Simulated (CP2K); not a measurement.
# Chlorine monofluoride: F 1s absorption

Chlorine monofluoride (ClF) as a free molecule: its F 1s excitations, computed by linear-response time-dependent DFT in CP2K (PBE with 45 % exact exchange, aug-pc-2 basis) at a relaxed geometry; the core level is corrected by the GW2X method. Each line is drawn as a Gaussian of 0.4 eV full width. The dashed line marks the ionisation threshold.

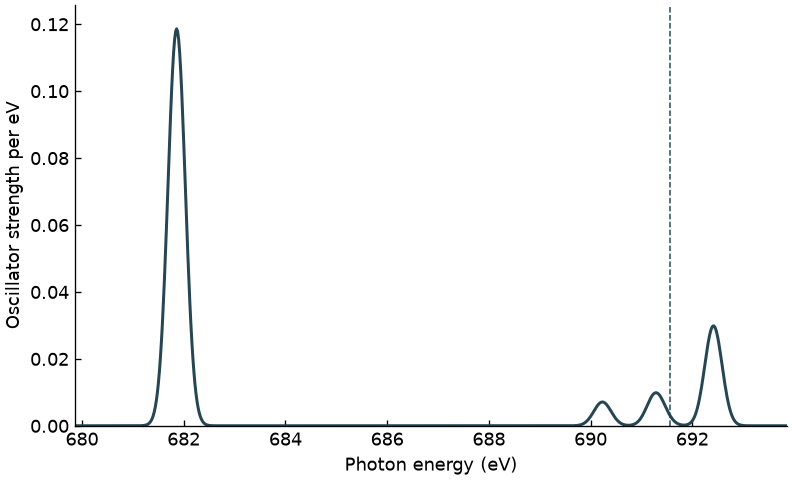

The first maximum lies at 681.9 eV, 9.7 eV below the threshold at 691.6 eV. Vibrations and relativity are left out; lines and thresholds can be off by up to about 3 eV. Lines above the threshold stand for a continuum and depend on the basis set.

The run (CP2K, core-level spectrum, PBEh(45%), all-electron, ClF, 2 atoms, basis aug-pc-2) took 13 s on 2 threads of Arm Neoverse V1, shared host.
